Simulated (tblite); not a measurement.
# C2H6SSi (SMILES C[SiH2]C=S): levels of theory compared

We compute a comparison of 3 runs (GFN2-xTB, GFN1-xTB, IPEA1-xTB) of C2H6SSi. 

The calculation is run with tblite 0.8.0.

22 further runs of the same task are left out: 22 set aside as unsound or not needed.

## (1) The molecule

The species is C2H6SSi (10 atoms), meant as a singlet with charge 0. SMILES: `C[SiH2]C=S`. The Si2–C3 distance was set to 2.469 Å, away from the relaxed value.

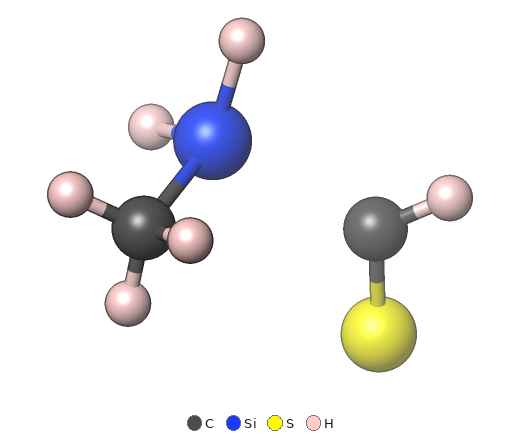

Viewed from a chosen angle; carbon dark grey, silicon blue, sulfur yellow, hydrogen pink.

## (2) Energy and gradient at GFN2-xTB (run 1)

Contents of input.xyz:

```xyz
10

C     -1.826244     0.203123     0.252141
Si    -0.194664    -0.130817     1.158391
C      1.578110    -0.213810    -0.558820
S      2.068250     1.089560    -1.388310
H     -2.056744    -0.584997    -0.460359
H     -2.653894     0.269523     0.952031
H     -1.777004     1.139843    -0.297389
H     -0.192284    -1.433787     1.830931
H      0.131136     0.954303     2.084591
H      2.059470    -1.158870    -0.799100
```

Contents of job.py:

```python
import json
import numpy as np
from ase.io import read
from tblite.ase import TBLite
from ase.units import Debye

atoms = read("input.xyz")
start = atoms.get_positions()

atoms.calc = TBLite(method="GFN2-xTB", accuracy=0.1)
print(f"Energy: {atoms.get_potential_energy():.6f} eV")
print(f"Dipole: {np.linalg.norm(atoms.get_dipole_moment()) / Debye:.4f} D")
print("Charges:", np.round(atoms.get_charges(), 4))
print("Forces (eV/angstrom):")
for a, F in zip(atoms, atoms.get_forces()):
    print(f"{a.symbol:<2} {F[0]:11.6f} {F[1]:11.6f} {F[2]:11.6f}")
json.dump(dict(energy=atoms.get_potential_energy(), forces=atoms.get_forces().tolist(), dipole=atoms.get_dipole_moment().tolist(), charges=atoms.get_charges().tolist(),
               symbols=atoms.get_chemical_symbols(), start=start.tolist(), final=atoms.positions.tolist()), open("results.json", "w"))
```

Launch:

```sh
python job.py
```

Standard output:

```text
------------------------------------------------------------
  cycle        total energy    energy error   density error
------------------------------------------------------------
      1     -12.04084491147  -1.2168881E+01   2.6046322E-01
      2     -12.15744310240  -1.1659819E-01   1.1647878E-01
      3     -12.18079549677  -2.3352394E-02   1.0315206E-01
      4     -12.20279289520  -2.1997398E-02   6.3849217E-02
      5     -12.21334767566  -1.0554780E-02   2.9800375E-02
      6     -12.21541775168  -2.0700760E-03   1.9054215E-02
      7     -12.21614384628  -7.2609460E-04   5.9766444E-03
      8     -12.21619321189  -4.9365603E-05   2.5924447E-03
      9     -12.21620310309  -9.8911985E-06   7.2507900E-04
     10     -12.21620462223  -1.5191443E-06   4.2169109E-04
     11     -12.21620476775  -1.4552261E-07   7.9859428E-05
     12     -12.21620477148  -3.7230663E-09   3.6675804E-05
     13     -12.21620477386  -2.3875781E-09   8.2607254E-06
     14     -12.21620477408  -2.1644375E-10   4.2790929E-06
     15     -12.21620477414  -5.8982152E-11   6.9690999E-07
------------------------------------------------------------

 total:                                   0.012 sec
Energy: -332.419864 eV
Dipole: 3.9996 D
Charges: [-0.194   0.453  -0.0641 -0.2273  0.04    0.0353  0.0456 -0.0711 -0.0609
  0.0435]
Forces (eV/angstrom):
C     0.237225   -0.027213   -0.110447
Si    1.415587   -0.077302   -1.432936
C    -1.289358    0.641909    1.063432
S    -0.344512   -0.537592    0.486756
H    -0.000685    0.015496    0.007953
H    -0.012517    0.004671    0.043262
H    -0.019705   -0.017122    0.001150
H     0.117529    0.035005   -0.151750
H     0.115041   -0.033781   -0.140096
H    -0.218605   -0.004071    0.232676
```

Wall time 1.8 s (1 thread of Intel Xeon at 2.50GHz (Skylake/Cascade Lake), shared host); peak memory 0.086 GiB.

## (3) Energy and gradient at GFN1-xTB (run 2)

Contents of script.py:

```python
import json
import numpy as np
from tblite.interface import Calculator
from tblite.interface import symbols_to_numbers

geometry = """
C     -1.826244     0.203123     0.252141
Si    -0.194664    -0.130817     1.158391
C      1.578110    -0.213810    -0.558820
S      2.068250     1.089560    -1.388310
H     -2.056744    -0.584997    -0.460359
H     -2.653894     0.269523     0.952031
H     -1.777004     1.139843    -0.297389
H     -0.192284    -1.433787     1.830931
H      0.131136     0.954303     2.084591
H      2.059470    -1.158870    -0.799100
"""
lines = [l.split() for l in geometry.strip().splitlines()]
symbols = [l[0] for l in lines]
numbers = np.array(symbols_to_numbers(symbols))
positions = np.array([l[1:4] for l in lines], float) / 0.52917721

tb = Calculator("GFN1-xTB", numbers, positions, charge=0, uhf=0)
tb.set("accuracy", 0.1)
tb.add("spin-polarization", 1.0)
result = tb.singlepoint()

print(f"total energy: {result.get('energy') * 2625.4996:.8f} kJ/mol")
eps = np.atleast_2d(result.get("orbital-energies")) * 27.211386
occ = np.atleast_2d(result.get("orbital-occupations"))
filled = occ.sum(axis=0) if eps.shape[0] == 1 else occ[0]
homo = np.nonzero(filled > 0.5)[0].max()
print(f"HOMO {eps[0, homo]:.4f} eV")
if homo + 1 < eps.shape[1]:
    print(f"LUMO {eps[0, homo + 1]:.4f} eV, gap {eps[0, homo + 1] - eps[0, homo]:.4f} eV")
mu = result.get("dipole") * 2.541746
print(f"|mu|: {np.linalg.norm(mu):.4f} D, components " + " ".join(f"{c:.4f}" for c in mu))
q = result.get("charges")
g = result.get("gradient")
print("atom     charge      dE/dx        dE/dy        dE/dz   (Eh/bohr)")
for i, s in enumerate(symbols):
    print(f"{s:<2}{i + 1:<3} {q[i]:9.4f} {g[i, 0]:12.7f} {g[i, 1]:12.7f} {g[i, 2]:12.7f}")
print(f"gradient norm {np.linalg.norm(g):.6f} Eh/bohr")
out = {k: np.asarray(result.get(k)).tolist() for k in ("energy", "gradient", "charges", "dipole", "orbital-energies", "orbital-occupations")}
out.update(symbols=symbols, positions=(positions * 0.529177210903).tolist())
json.dump(out, open("results.json", "w"))
```

Launch:

```sh
python script.py
```

Standard output:

```text
------------------------------------------------------------
  cycle        total energy    energy error   density error
------------------------------------------------------------
      1     -12.84753341574  -1.2969496E+01   3.3110703E-01
      2     -12.86482951409  -1.7296098E-02   2.3404767E-01
      3     -12.85838321272   6.4463014E-03   1.3471114E-01
      4     -12.90311275193  -4.4729539E-02   1.0579359E-02
      5     -12.90324005537  -1.2730344E-04   3.0728359E-03
      6     -12.90324857843  -8.5230602E-06   1.4490111E-03
      7     -12.90325927419  -1.0695762E-05   1.7138061E-04
      8     -12.90325935810  -8.3909695E-08   2.7635531E-05
      9     -12.90325935654   1.5631958E-09   2.6158156E-05
     10     -12.90325935840  -1.8578667E-09   1.6715177E-06
------------------------------------------------------------

 total:                                   0.037 sec
total energy: -33877.50228417 kJ/mol
HOMO -9.7701 eV
LUMO -8.1448 eV, gap 1.6252 eV
|mu|: 2.9803 D, components -2.4672 -0.9451 1.3792
atom     charge      dE/dx        dE/dy        dE/dz   (Eh/bohr)
C 1     -0.1901   -0.0136997    0.0027351   -0.0047064
Si2      0.2672   -0.0403001    0.0039272    0.0361732
C 3     -0.0148    0.0341694   -0.0078901   -0.0321881
S 4     -0.1547    0.0047756    0.0002887   -0.0046132
H 5      0.0611    0.0035731    0.0023766    0.0041409
H 6      0.0617    0.0060834   -0.0010423   -0.0021016
H 7      0.0651    0.0029417   -0.0043834    0.0036714
H 8     -0.0584   -0.0005968   -0.0033867    0.0015661
H 9     -0.0526   -0.0009442    0.0027393    0.0032654
H 10     0.0154    0.0039975    0.0046356   -0.0052077
gradient norm 0.075450 Eh/bohr
```

It took 0.51 s on 1 thread of Intel Xeon at 2.50GHz (Skylake/Cascade Lake), shared host.

## (4) Energy and gradient at IPEA1-xTB (run 3)

Contents of run.py:

```python
import json
import numpy as np
from tblite.interface import Calculator

symbols = ["C", "Si", "C", "S", "H", "H", "H", "H", "H", "H"]
numbers = np.array([6, 14, 6, 16, 1, 1, 1, 1, 1, 1])
positions = np.array([  # bohr
    [-3.451101, 0.383847, 0.476477],
    [-0.367862, -0.247208, 2.189042],
    [2.982196, -0.404042, -1.056017],
    [3.908426, 2.058970, -2.623526],
    [-3.886683, -1.105484, -0.869952],
    [-5.015133, 0.509325, 1.799078],
    [-3.358051, 2.153991, -0.561984],
    [-0.363364, -2.709465, 3.459958],
    [0.247811, 1.803371, 3.939306],
    [3.891834, -2.189947, -1.510080],
])

calculator = Calculator("IPEA1-xTB", numbers, positions, charge=0, uhf=0)
calculator.set("verbosity", 0)
calculator.set("accuracy", 0.1)
calculator.add("spin-polarization", 1.0)
result = calculator.singlepoint()

print(f"E(total): {result.get('energy'):.8f} Eh")
eps = np.atleast_2d(result.get("orbital-energies")) * 27.211386
occ = np.atleast_2d(result.get("orbital-occupations"))
filled = occ.sum(axis=0) if eps.shape[0] == 1 else occ[0]
homo = np.nonzero(filled > 0.5)[0].max()
print("  MO   occupation   energy/eV")
for i in range(max(0, homo - 4), min(eps.shape[1], homo + 5)):
    print(f"{i + 1:4d} {filled[i]:10.4f} {eps[0, i]:12.4f}")
mu = result.get("dipole") * 2.541746
print(f"|mu|: {np.linalg.norm(mu):.4f} D, components " + " ".join(f"{c:.4f}" for c in mu))
q = result.get("charges")
g = result.get("gradient")
print("atom     charge      dE/dx        dE/dy        dE/dz   (Eh/bohr)")
for i, s in enumerate(symbols):
    print(f"{s:<2}{i + 1:<3} {q[i]:9.4f} {g[i, 0]:12.7f} {g[i, 1]:12.7f} {g[i, 2]:12.7f}")
print(f"gradient norm {np.linalg.norm(g):.6f} Eh/bohr")
out = {k: np.asarray(result.get(k)).tolist() for k in ("energy", "gradient", "charges", "dipole", "orbital-energies", "orbital-occupations")}
out.update(symbols=symbols, positions=(positions * 0.529177210903).tolist())
json.dump(out, open("results.json", "w"))
```

Launch:

```sh
python run.py
```

Standard output:

```text
E(total): -13.71829724 Eh
  MO   occupation   energy/eV
   8     1.0000     -13.2228
   9     1.0000     -12.7428
  10     1.0000     -12.5771
  11     1.0000     -12.3254
  12     1.0000     -10.0702
  13     0.0000      -8.1773
  14     0.0000      -6.6484
  15     0.0000      -5.9750
  16     0.0000      -4.7646
|mu|: 3.7256 D, components -2.9469 -1.4609 1.7498
atom     charge      dE/dx        dE/dy        dE/dz   (Eh/bohr)
C 1     -0.1108   -0.0242861    0.0047345   -0.0078924
Si2      0.1850   -0.0509411    0.0056683    0.0322947
C 3     -0.0033    0.0483026    0.0023108   -0.0482179
S 4     -0.1924    0.0035303   -0.0047518   -0.0019393
H 5      0.0511    0.0055457    0.0047230    0.0073071
H 6      0.0578    0.0106259   -0.0015981   -0.0041740
H 7      0.0542    0.0039504   -0.0078512    0.0063651
H 8     -0.0467   -0.0020119   -0.0150507    0.0088978
H 9     -0.0404    0.0001471    0.0120989    0.0126148
H 10     0.0455    0.0051371   -0.0002837   -0.0052558
gradient norm 0.100366 Eh/bohr
```

Wall time 0.45 s (1 thread of Intel Xeon at 2.50GHz (Skylake/Cascade Lake), shared host).

## (5) All runs side by side

| run | level | spin polarization | energy (Eh) | dipole moment (D) | largest force (eV/Å) | wall time |
| --- | --- | --- | --- | --- | --- | --- |
| 1 | GFN2-xTB | – | -12.216205 | 4.00 | 2.016 | 1.8 s |
| 2 | GFN1-xTB | 1 | -12.903259 | 2.98 | 2.792 | 0.51 s |
| 3 | IPEA1-xTB | 1 | -13.718297 | 3.73 | 3.512 | 0.45 s |

## (6) Summary of results

| quantity | value |
| --- | --- |
| run 3: total energy | -13.71830 Eh |
| run 3: dipole moment | 3.73 D |
| run 3: HOMO energy | -10.07 eV |
| run 3: LUMO energy | -8.18 eV |
| run 3: HOMO–LUMO gap | 1.89 eV |
| run 3: largest force on an atom | 3.512 eV/Å |

What this shows: The dipole moment (its size) runs from 2.98 D (GFN1-xTB) to 4.00 D (GFN2-xTB). Force-field and semi-empirical energies have zeros of their own, so their totals don't compare. All runs together took 2.7 s, the longest 1.8 s.
